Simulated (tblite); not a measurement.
Geometry relaxation of C3H12N2Si3

The run: geometry relaxation of C3H12N2Si3. Method and program: GFN2-xTB geometry optimisation, gas phase (tblite 0.8.0).

It belongs to a series of runs on one base structure; here: constitutional isomer.

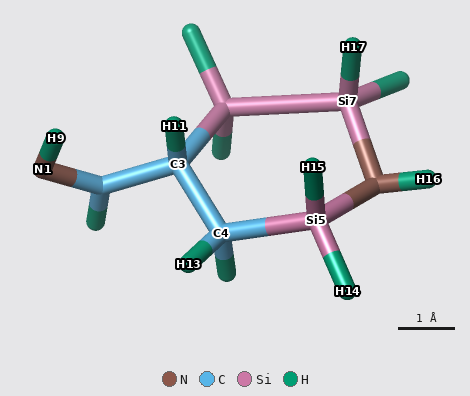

**Figure 1.** The input geometry (stick view, seen at a tilt; atoms are numbered from 1 in the order of the input).

The input:
```
{"job": {"kind": "relax", "xc": "GFN2-xTB", "basis": "xTB"}, "charge": 0, "multiplicity": 1}
N      3.450300    -0.078900    -0.929500
C      2.554000     0.043200    -0.003500
C      1.082600     0.080300    -0.267600
C      0.447400    -1.216500     0.271500
Si    -1.378300    -1.515800    -0.092600
N     -2.362300    -0.361000     0.669300
Si    -1.981500     1.232200     0.187900
Si     0.314600     1.701800     0.436100
H      3.012700    -0.121900    -1.855300
H      2.889400     0.078000     1.062500
H      0.923400     0.116700    -1.360200
H      0.581600    -1.280300     1.370200
H      0.995700    -2.076900    -0.122500
H     -1.800100    -2.837100     0.395800
H     -1.624600    -1.427900    -1.554300
H     -3.337400    -0.553800     0.485800
H     -2.385300     1.369100    -1.224100
H     -2.807200     2.138100     1.013500
H      0.730000     2.884500    -0.357200
H      0.690000     1.837100     1.871200
```

The first line tells a small driver script what to run in tblite; the rest is the geometry in Å.

Machine: 1 CPU thread, shared host.

Launch command:
```bash
OMP_NUM_THREADS=1 python <driver script> task.json out
```

The program's output:
```
step      E/eV     max force
  0    -640.97715    2.369
  1    -641.10262    2.106
  2    -641.16790    0.644
  3    -641.19803    0.486
  4    -641.24349    0.564
  5    -641.27463    0.515
  6    -641.30885    0.399
  7    -641.33853    0.367
  8    -641.36518    0.338
  9    -641.38172    0.283
 10    -641.39478    0.244
 11    -641.40900    0.251
 12    -641.42164    0.227
 13    -641.43133    0.267
 14    -641.43783    0.213
 15    -641.44262    0.134
 16    -641.44680    0.156
 17    -641.45062    0.127
 18    -641.45390    0.132
 19    -641.45672    0.118
 20    -641.45927    0.120
 21    -641.46150    0.156
 22    -641.46370    0.110
 23    -641.46642    0.110
 24    -641.46863    0.109
 25    -641.47025    0.111
 26    -641.47176    0.129
 27    -641.47364    0.122
 28    -641.47616    0.166
 29    -641.47893    0.145
 30    -641.48114    0.092
 31    -641.48281    0.085
 32    -641.48476    0.147
 33    -641.48768    0.215
 34    -641.49147    0.222
 35    -641.49505    0.143
 36    -641.49769    0.106
 37    -641.49959    0.109
 38    -641.50142    0.124
 39    -641.50328    0.104
 40    -641.50464    0.069
 41    -641.50556    0.071
 42    -641.50641    0.064
 43    -641.50750    0.070
 44    -641.50884    0.095
 45    -641.51024    0.104
 46    -641.51163    0.106
 47    -641.51326    0.117
 48    -641.51551    0.120
 49    -641.51789    0.131
 50    -641.51945    0.087
 51    -641.52061    0.086
 52    -641.52172    0.085
 53    -641.52305    0.088
 54    -641.52465    0.099
 55    -641.52596    0.086
 56    -641.52690    0.062
 57    -641.52768    0.070
 58    -641.52857    0.067
 59    -641.52942    0.070
 60    -641.53005    0.056
 61    -641.53050    0.044
 62    -641.53080    0.040
 63    -641.53098    0.026
 64    -641.53110    0.023
 65    -641.53124    0.026
 66    -641.53141    0.030
 67    -641.53154    0.024
 68    -641.53163    0.030
 69    -641.53169    0.016
 70    -641.53175    0.023
 71    -641.53182    0.022
 72    -641.53187    0.014
 73    -641.53191    0.013
 74    -641.53193    0.010
```

Trajectory as extended XYZ (Å, eV, eV/Å), 11 of the 75 frames kept, from step=0 to step=74:
```
20
Properties=species:S:1:pos:R:3:forces:R:3 step=0 energy=-640.97715
N     3.4503   -0.0789   -0.9295   -1.5110   0.3250   1.7960
C     2.5540    0.0432   -0.0035    1.3610  -0.3560  -1.2510
C     1.0826    0.0803   -0.2676    0.2380   0.0480   0.1680
C     0.4474   -1.2165    0.2715    0.1920   0.0870   0.6880
Si   -1.3783   -1.5158   -0.0926    0.3480  -1.3370  -0.8720
N    -2.3623   -0.3610    0.6693   -0.7890  -0.0210   0.3940
Si   -1.9815    1.2322    0.1879    0.5550   1.9490  -0.0270
Si    0.3146    1.7018    0.4361   -0.8420  -0.3240   0.2550
H     3.0127   -0.1219   -1.8553    0.2290   0.0140   0.0760
H     2.8894    0.0780    1.0625   -0.2170  -0.0510  -1.0500
H     0.9234    0.1167   -1.3602    0.0900  -0.1350   0.1580
H     0.5816   -1.2803    1.3702    0.0350   0.1760  -0.4100
H     0.9957   -2.0769   -0.1225    0.0560   0.0870  -0.0800
H    -1.8001   -2.8371    0.3958    0.0470   0.1050  -0.0060
H    -1.6246   -1.4279   -1.5543    0.1850  -0.1740   0.0820
H    -3.3374   -0.5538    0.4858   -0.0640  -0.1220   0.4090
H    -2.3853    1.3691   -1.2241   -0.0810   0.1620  -0.0200
H    -2.8072    2.1381    1.0135   -0.0360  -0.2020  -0.1390
H     0.7300    2.8845   -0.3572    0.0970  -0.2920   0.2280
H     0.6900    1.8371    1.8712    0.1070   0.0620  -0.4000
20
Properties=species:S:1:pos:R:3:forces:R:3 step=7 energy=-641.33853
N     3.4400   -0.0618   -0.8934    0.0340   0.0020  -0.2300
C     2.5280    0.0338   -0.0396    0.0040   0.0330   0.2820
C     1.0527    0.0702   -0.2548    0.2180  -0.0790  -0.1350
C     0.4421   -1.2247    0.2989    0.1160  -0.0280  -0.0120
Si   -1.3806   -1.5670   -0.1322    0.1170  -0.1470  -0.1400
N    -2.3454   -0.3142    0.5717   -0.0100  -0.1690   0.1000
Si   -2.0184    1.3455    0.1805   -0.0310   0.1300  -0.0040
Si    0.2367    1.6423    0.4597   -0.0430  -0.0190   0.0610
H     3.0972   -0.1091   -1.8526    0.0640   0.0390  -0.1410
H     2.8810    0.0648    0.9825   -0.1010   0.0020   0.2710
H     0.9215    0.0807   -1.3390   -0.2440  -0.0180  -0.2490
H     0.6015   -1.2439    1.3798   -0.0760  -0.0710  -0.0140
H     1.0296   -2.0488   -0.1191   -0.0420  -0.1070   0.1210
H    -1.8016   -2.8690    0.4095    0.0050   0.1920  -0.0400
H    -1.5632   -1.5026   -1.6005    0.1200  -0.1820   0.0940
H    -3.3224   -0.5513    0.6130   -0.0690  -0.0040   0.1590
H    -2.4062    1.4633   -1.2291   -0.1270   0.3100  -0.1510
H    -2.8835    2.1617    1.0294   -0.1110  -0.0040  -0.0070
H     0.7538    2.7845   -0.2841    0.1220   0.1790  -0.1820
H     0.7318    1.8562    1.8166    0.0570  -0.0590   0.2150
20
Properties=species:S:1:pos:R:3:forces:R:3 step=15 energy=-641.44262
N     3.4591   -0.0393   -0.8911   -0.0810   0.0350  -0.0610
C     2.5238    0.0349   -0.0572   -0.0530   0.0100   0.1230
C     1.0496    0.0530   -0.2817    0.0160  -0.0770  -0.0240
C     0.4602   -1.2435    0.2981   -0.0560  -0.0030   0.0420
Si   -1.3583   -1.5701   -0.1550   -0.0330  -0.0910  -0.0630
N    -2.3357   -0.2980    0.5103    0.0460  -0.0270  -0.0450
Si   -2.0505    1.3868    0.1572    0.0570   0.0280   0.0180
Si    0.2350    1.6347    0.4647   -0.0340  -0.0780  -0.0650
H     3.1459   -0.0730   -1.8615    0.0320   0.0370  -0.0770
H     2.8263    0.0532    0.9846    0.0340  -0.0120   0.1120
H     0.8629    0.0535   -1.3626    0.0130   0.0110  -0.0780
H     0.5801   -1.2438    1.3822    0.0050   0.0340   0.0610
H     1.0483   -2.0950   -0.0645   -0.0190   0.0770  -0.0100
H    -1.8133   -2.8370    0.4211   -0.0250   0.0450   0.0500
H    -1.4717   -1.6319   -1.6260    0.0120   0.0060   0.0660
H    -3.2797   -0.5615    0.7509    0.1000   0.0450  -0.0490
H    -2.4705    1.6661   -1.2337   -0.0050   0.0430   0.0430
H    -2.9643    2.1471    1.0194    0.0340  -0.0560   0.0260
H     0.7970    2.7619   -0.2935    0.0210   0.0430  -0.0260
H     0.7508    1.8127    1.8353   -0.0640  -0.0710  -0.0420
20
Properties=species:S:1:pos:R:3:forces:R:3 step=22 energy=-641.46370
N     3.4458   -0.0085   -0.8888    0.0540  -0.0140   0.0010
C     2.5123    0.0292   -0.0494    0.0480   0.0880  -0.0350
C     1.0441    0.0390   -0.2933    0.0080  -0.0550  -0.0040
C     0.4539   -1.2446    0.3082   -0.0320  -0.0550   0.0080
Si   -1.3512   -1.5917   -0.1611   -0.0690   0.0140   0.0020
N    -2.3042   -0.2920    0.4751   -0.0960   0.0140   0.0090
Si   -2.0325    1.3988    0.1509   -0.1050  -0.0010  -0.0330
Si    0.2418    1.6301    0.4288   -0.0210  -0.0120  -0.0040
H     3.1437   -0.0364   -1.8643   -0.0200   0.0560   0.0330
H     2.8144    0.0419    0.9964   -0.0100  -0.0330  -0.0350
H     0.8693    0.0339   -1.3782    0.0220  -0.0540   0.0030
H     0.5658   -1.2279    1.3950    0.0120   0.0350  -0.0240
H     1.0445   -2.0951   -0.0454    0.0620  -0.0010   0.0310
H    -1.8410   -2.8226    0.4602    0.0060   0.0050   0.0070
H    -1.4486   -1.6660   -1.6278   -0.0050  -0.0390   0.0030
H    -3.2391   -0.5477    0.7534    0.0510   0.0360  -0.0660
H    -2.4905    1.7406   -1.2114    0.0010  -0.0050  -0.0180
H    -2.9579    2.1068    1.0402    0.0380   0.0050   0.0870
H     0.8117    2.7685   -0.3074    0.0380   0.0010   0.0050
H     0.7125    1.7544    1.8158    0.0180   0.0130   0.0300
20
Properties=species:S:1:pos:R:3:forces:R:3 step=30 energy=-641.48114
N     3.4500    0.0465   -0.8881    0.0170   0.0460   0.0220
C     2.5127    0.0341   -0.0511    0.0390  -0.0120  -0.0610
C     1.0480    0.0119   -0.3132    0.0010  -0.0150   0.0080
C     0.4547   -1.2576    0.3137    0.0030   0.0240   0.0600
Si   -1.3558   -1.5961   -0.1569    0.0560  -0.0250   0.0240
N    -2.3148   -0.2739    0.4210   -0.0520  -0.0480   0.0060
Si   -2.0404    1.4217    0.1364   -0.0430  -0.0510  -0.0060
Si    0.2391    1.6126    0.3901    0.0510   0.0030  -0.0040
H     3.1391    0.0549   -1.8612    0.0300   0.0250   0.0070
H     2.8063    0.0118    0.9965   -0.0090  -0.0120  -0.0370
H     0.8931   -0.0298   -1.4004   -0.0130   0.0340   0.0210
H     0.5496   -1.1939    1.3993   -0.0100   0.0010   0.0420
H     1.0722   -2.1101    0.0102   -0.0910   0.0010  -0.0160
H    -1.8646   -2.7959    0.5025   -0.0050  -0.0490   0.0460
H    -1.4460   -1.7359   -1.6147   -0.0050  -0.0120  -0.0840
H    -3.2484   -0.5295    0.7016    0.0170   0.0280  -0.0600
H    -2.5294    1.8036   -1.2053   -0.0310   0.0200   0.0630
H    -2.9016    2.0718    1.1308    0.0170   0.0670  -0.0310
H     0.8530    2.7558   -0.3067    0.0010  -0.0430   0.0050
H     0.6782    1.7087    1.7926    0.0290   0.0170  -0.0050
20
Properties=species:S:1:pos:R:3:forces:R:3 step=37 energy=-641.49959
N     3.4688    0.1458   -0.8910   -0.0500  -0.0110   0.0220
C     2.5249    0.0307   -0.0688   -0.0270  -0.0090   0.0150
C     1.0623   -0.0253   -0.3269   -0.0660   0.0160   0.0120
C     0.4434   -1.2597    0.3455   -0.0070  -0.0070  -0.0450
Si   -1.3609   -1.6161   -0.1517    0.0330   0.0070   0.0850
N    -2.3459   -0.2831    0.3569   -0.0180   0.0450   0.0080
Si   -2.0372    1.4141    0.1347   -0.0020   0.0610  -0.0080
Si    0.2497    1.5832    0.3547    0.0670   0.0500   0.0250
H     3.1688    0.1898   -1.8663    0.0180   0.0470  -0.0030
H     2.8048   -0.0343    0.9793    0.0650  -0.0190   0.0150
H     0.9021   -0.0755   -1.4123   -0.0300  -0.0440   0.0230
H     0.5291   -1.1586    1.4326   -0.0320  -0.0080  -0.1040
H     1.0405   -2.1363    0.0746   -0.0050  -0.0060   0.0180
H    -1.8732   -2.7817    0.5653   -0.0030  -0.0710   0.0220
H    -1.4487   -1.8201   -1.6051    0.0370  -0.0050  -0.0220
H    -3.2998   -0.5201    0.5791    0.0280  -0.0270  -0.0480
H    -2.6073    1.8737   -1.1479    0.0250  -0.0050   0.0250
H    -2.8024    2.0838    1.1943   -0.0190   0.0080  -0.0050
H     0.9056    2.7184   -0.3139   -0.0450  -0.0260  -0.0360
H     0.6702    1.6820    1.7638    0.0300   0.0030   0.0010
20
Properties=species:S:1:pos:R:3:forces:R:3 step=44 energy=-641.50884
N     3.4616    0.1966   -0.8845    0.0740   0.0070  -0.0540
C     2.5194    0.0205   -0.0729    0.0100   0.0360   0.0270
C     1.0567   -0.0445   -0.3302   -0.0010   0.0020   0.0220
C     0.4333   -1.2662    0.3529   -0.0370  -0.0280   0.0000
Si   -1.3677   -1.6303   -0.1324   -0.0160  -0.0270  -0.0360
N    -2.3540   -0.2779    0.3249    0.0540   0.0080   0.0020
Si   -2.0304    1.4239    0.1447    0.0290   0.0260   0.0150
Si    0.2643    1.5759    0.3461   -0.0360   0.0190   0.0210
H     3.1809    0.2856   -1.8613   -0.0570   0.0200  -0.0090
H     2.8223   -0.0741    0.9672   -0.0650  -0.0600   0.0340
H     0.8927   -0.1077   -1.4134   -0.0070   0.0040   0.0080
H     0.5030   -1.1443    1.4359    0.0410  -0.0320   0.0050
H     1.0257   -2.1513    0.1008    0.0150   0.0130   0.0330
H    -1.8723   -2.7962    0.6022    0.0090   0.0500  -0.0230
H    -1.4329   -1.8641   -1.5865    0.0030  -0.0140   0.0310
H    -3.3191   -0.5160    0.4827   -0.0500   0.0050  -0.0060
H    -2.6316    1.9072   -1.1139    0.0430   0.0020   0.0110
H    -2.7634    2.0981    1.2274   -0.0140  -0.0390  -0.0160
H     0.9136    2.6981   -0.3471   -0.0260  -0.0060  -0.0230
H     0.6925    1.6774    1.7545    0.0280   0.0140  -0.0420
20
Properties=species:S:1:pos:R:3:forces:R:3 step=52 energy=-641.52172
N     3.4408    0.2643   -0.8791    0.0400   0.0010   0.0020
C     2.5112    0.0041   -0.0744   -0.0040  -0.0140   0.0000
C     1.0497   -0.0647   -0.3217   -0.0400  -0.0310   0.0060
C     0.4284   -1.2772    0.3752   -0.0420  -0.0630   0.0190
Si   -1.3682   -1.6426   -0.1198   -0.0130  -0.0400  -0.0200
N    -2.3513   -0.2697    0.2869    0.0370  -0.0250  -0.0350
Si   -2.0129    1.4351    0.1755    0.0030   0.0000  -0.0020
Si    0.2776    1.5677    0.3391   -0.0010   0.0530   0.0330
H     3.1395    0.4313   -1.8406   -0.0290   0.0130   0.0390
H     2.8056   -0.1836    0.9561    0.0640  -0.0010  -0.0200
H     0.8713   -0.1337   -1.4010    0.0060   0.0080  -0.0240
H     0.4956   -1.1568    1.4585    0.0280   0.0430   0.0040
H     1.0251   -2.1624    0.1362   -0.0030  -0.0160  -0.0110
H    -1.8759   -2.7923    0.6384   -0.0170   0.0610  -0.0080
H    -1.4069   -1.9377   -1.5642   -0.0210   0.0260   0.0310
H    -3.3332   -0.4835    0.3451   -0.0560  -0.0610   0.0210
H    -2.5992    1.9569   -1.0727    0.0150   0.0220  -0.0160
H    -2.7577    2.0841    1.2654    0.0050  -0.0420  -0.0020
H     0.8817    2.6666   -0.4246    0.0220   0.0280  -0.0190
H     0.7735    1.7048    1.7186    0.0040   0.0350   0.0010
20
Properties=species:S:1:pos:R:3:forces:R:3 step=59 energy=-641.52942
N     3.4230    0.3271   -0.8679   -0.0020  -0.0010  -0.0070
C     2.5077   -0.0157   -0.0765    0.0190   0.0100  -0.0050
C     1.0448   -0.0897   -0.3174    0.0200   0.0240   0.0050
C     0.4212   -1.2913    0.3969   -0.0040   0.0230  -0.0210
Si   -1.3704   -1.6586   -0.1136   -0.0270   0.0070  -0.0050
N    -2.3578   -0.2699    0.2212   -0.0350  -0.0210  -0.0190
Si   -2.0020    1.4343    0.1816    0.0370  -0.0420   0.0420
Si    0.2929    1.5680    0.3226   -0.0130  -0.0270   0.0020
H     3.0996    0.5616   -1.8075    0.0000   0.0060   0.0040
H     2.8244   -0.2683    0.9335    0.0130  -0.0070  -0.0160
H     0.8627   -0.1602   -1.3971    0.0100  -0.0090   0.0200
H     0.4979   -1.1412    1.4762   -0.0490  -0.0160   0.0010
H     1.0161   -2.1827    0.1754    0.0020   0.0070  -0.0130
H    -1.9105   -2.7623    0.6847   -0.0080  -0.0120  -0.0040
H    -1.4022   -1.9951   -1.5495    0.0040   0.0140   0.0480
H    -3.3426   -0.4888    0.2559    0.0500   0.0220   0.0050
H    -2.5792    2.0267   -1.0360   -0.0200   0.0100  -0.0460
H    -2.7359    2.0319    1.3062   -0.0020  -0.0070   0.0100
H     0.8861    2.6491   -0.4788    0.0140  -0.0130   0.0020
H     0.8192    1.7358    1.6871   -0.0090   0.0320  -0.0020
20
Properties=species:S:1:pos:R:3:forces:R:3 step=67 energy=-641.53154
N     3.4158    0.3602   -0.8658    0.0070   0.0020  -0.0040
C     2.5119   -0.0229   -0.0800   -0.0040  -0.0180   0.0080
C     1.0470   -0.0979   -0.3108    0.0080  -0.0010   0.0000
C     0.4143   -1.2939    0.4053   -0.0020   0.0040  -0.0080
Si   -1.3762   -1.6670   -0.1056   -0.0090   0.0050  -0.0220
N    -2.3627   -0.2705    0.1904    0.0100   0.0040   0.0000
Si   -1.9937    1.4304    0.1885    0.0110  -0.0020   0.0110
Si    0.3009    1.5658    0.3162   -0.0150  -0.0140  -0.0030
H     3.0813    0.6324   -1.7909   -0.0070   0.0040  -0.0050
H     2.8427   -0.3156    0.9138    0.0110  -0.0030   0.0130
H     0.8649   -0.1729   -1.3899   -0.0130   0.0030   0.0070
H     0.4758   -1.1432    1.4854    0.0040   0.0050   0.0000
H     1.0089   -2.1871    0.1907    0.0020   0.0010   0.0040
H    -1.9247   -2.7580    0.7057    0.0040  -0.0030  -0.0050
H    -1.3996   -2.0228   -1.5343   -0.0020  -0.0050   0.0030
H    -3.3487   -0.4800    0.2026    0.0010   0.0000   0.0060
H    -2.5726    2.0491   -1.0178   -0.0110  -0.0040  -0.0090
H    -2.7196    2.0073    1.3294   -0.0010   0.0020   0.0050
H     0.8916    2.6306   -0.5070    0.0130   0.0080  -0.0110
H     0.8374    1.7668    1.6714   -0.0070   0.0110   0.0100
20
Properties=species:S:1:pos:R:3:forces:R:3 step=74 energy=-641.53193
N     3.4175    0.3526   -0.8685   -0.0070  -0.0030   0.0010
C     2.5148   -0.0249   -0.0783   -0.0040   0.0030   0.0010
C     1.0489   -0.0952   -0.3073    0.0010   0.0030  -0.0010
C     0.4136   -1.2930    0.4029    0.0050   0.0020   0.0010
Si   -1.3764   -1.6658   -0.1115   -0.0010   0.0030  -0.0040
N    -2.3605   -0.2705    0.1967    0.0020   0.0010  -0.0010
Si   -1.9934    1.4309    0.1878    0.0000  -0.0010  -0.0040
Si    0.3010    1.5685    0.3185   -0.0050  -0.0040  -0.0020
H     3.0801    0.6214   -1.7937   -0.0010   0.0020   0.0000
H     2.8483   -0.3128    0.9164   -0.0040  -0.0060  -0.0010
H     0.8641   -0.1660   -1.3862    0.0030   0.0000  -0.0020
H     0.4734   -1.1451    1.4834   -0.0010   0.0000   0.0060
H     1.0091   -2.1853    0.1873    0.0010  -0.0040   0.0020
H    -1.9219   -2.7600    0.6973    0.0000  -0.0040  -0.0040
H    -1.4017   -2.0205   -1.5404    0.0000   0.0050   0.0030
H    -3.3467   -0.4788    0.2197    0.0050  -0.0080   0.0020
H    -2.5751    2.0399   -1.0231   -0.0020   0.0000   0.0010
H    -2.7248    2.0078    1.3254    0.0040   0.0060   0.0010
H     0.8963    2.6306   -0.5060    0.0040   0.0030  -0.0040
H     0.8284    1.7769    1.6765    0.0000   0.0020   0.0030
```

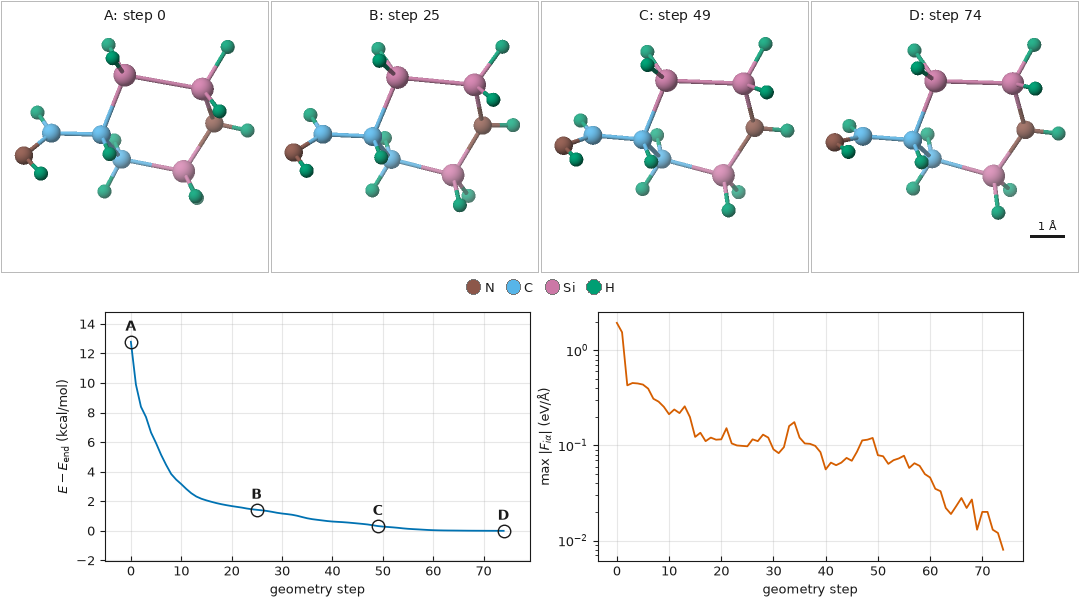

**Figure 2.** Frames of the relaxation (ball-and-stick view, seen at a tilt) above the curves, on which the letters mark them (steps are counted from 0).

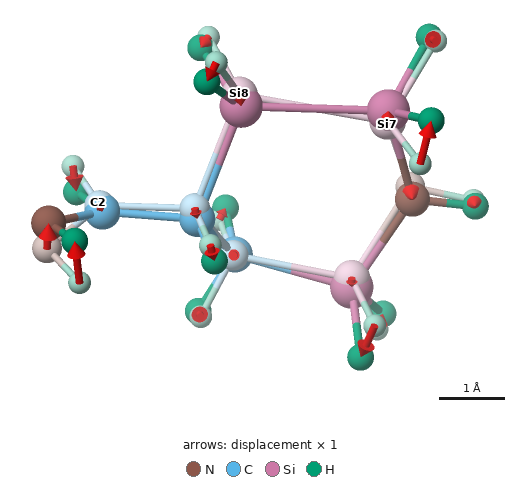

**Figure 3.** Start (faint) and end (solid) with the displacements as red arrows, at true length (ball-and-stick view, seen at a tilt). The two geometries are laid on each other by the best rigid fit. H9 moves most after the best rigid fit: 0.75 Å. By element the largest moves are H 0.75 Å, N 0.48 Å, Si 0.20 Å, C 0.18 Å. Among the contacts that change: Si7–Si8 2.357 → 2.302 Å, Si5–N6 1.698 → 1.735 Å, N1–C2 1.295 → 1.258 Å, N6–Si7 1.707 → 1.741 Å. Among the angles that change: Si5–N6–Si7 112.3° → 131.7°, C3–Si8–Si7 100.5° → 108.5°, N6–Si7–Si8 111.9° → 105.6°. Over 74 geometry steps the energy falls by 12.8 kcal/mol. The largest force component goes from 1.9 to 0.008 eV/Å. (Atoms are counted from 1 in the order of the input.)

Summary:

| quantity | value |
| --- | --- |
| outcome | converged |
| total energy | −641.5319 eV |
| wall time | 2.8 s |
| peak memory | 0.18 GiB |

Hardware used: one thread of Intel Xeon at 2.5 GHz. The machine was shared with other jobs.
